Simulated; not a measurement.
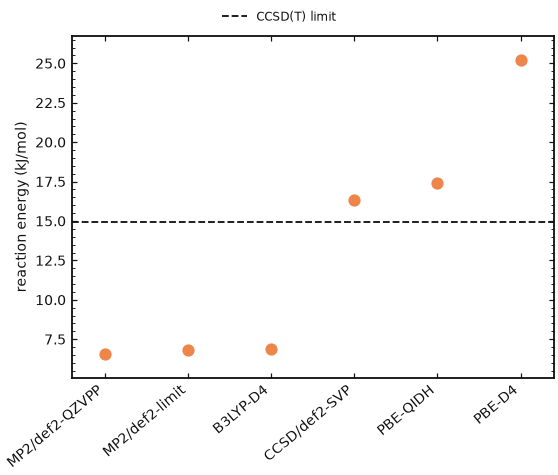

Electronic reaction energy of CH₆BNSi (B1NC[SiH2]1) → CH₆BNSi ([SiH3]N1BC1) (SMILES in brackets) at several levels (functionals in def2-TZVPP unless a basis is named), isolated molecules at PBE0-D4 triple-zeta geometries, minima by their frequencies, no zero-point or thermal terms. The line is frozen-core CCSD(T) at the basis limit (MP2 extrapolated from triple and quadruple zeta, plus CCSD(T) less MP2 in a smaller set). PBE-QIDH holds a correlation term that converges slowly with the basis, so part of the distance to the limit is basis error. No dispersion term is added to PBE-QIDH. The distance of MP2/def2-QZVPP and CCSD/def2-SVP to the limit includes basis error.

What do zero-point energy and temperature add?

Zero-point change −11.1 kJ/mol; at 298.15 K and 1 bar the CCSD(T) limit plus thermal terms gives an enthalpy of reaction of 6.1 and a free energy of 0.1 kJ/mol (harmonic PBE0-D4 modes, ideal gas).

Give the values.

```
         level  kJ/mol  less CCSD(T) limit
MP2/def2-QZVPP     6.5                −8.4
MP2/def2-limit     6.8                −8.1
      B3LYP-D4     6.9                −8.1
 CCSD/def2-SVP    16.3                 1.4
      PBE-QIDH    17.4                 2.5
        PBE-D4    25.2                10.3
 CCSD(T) limit    15.0                 0.0
```
